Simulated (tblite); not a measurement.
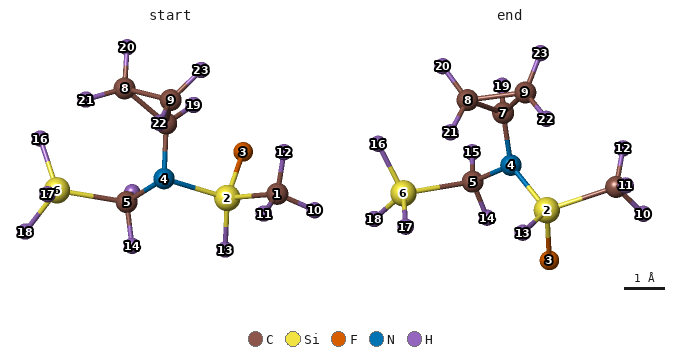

The structure of C5H14FNSi2 before (left) and after (right) a relaxation, at one scale.

The picture is a ball-and-stick view, seen at a tilt.

The calculation used tblite 0.8.0, GFN2-xTB geometry optimisation, gas phase. 

Question: What changed between the two?

Answer: The largest move after the best rigid fit is that of F3, 3.12 Å. By element the largest moves are F 3.12 Å, H 3.02 Å, Si 1.17 Å, C 0.85 Å, N 0.65 Å. Near-neighbour distances that change, for instance: Si2–N4 1.812 → 1.714 Å, Si2–F3 1.675 → 1.619 Å, C5–Si6 1.858 → 1.910 Å, C8–H20 1.127 → 1.079 Å. Bond angles that change, for instance: Si2–N4–C7 104.9° → 123.5°, Si2–N4–C5 106.1° → 120.9°, F3–Si2–H13 112.5° → 101.6°. Among other motions, torsion angles change about C1–Si2 by about 65°. The energy falls by 1.190 eV in 181 geometry steps.

The GFN2-xTB geometry optimisation behind this (23 atoms in its input) needed 3.4 s on one thread of Arm Neoverse N1, with a peak memory of 0.18 GiB. The host was shared with other jobs, which can slow a run.
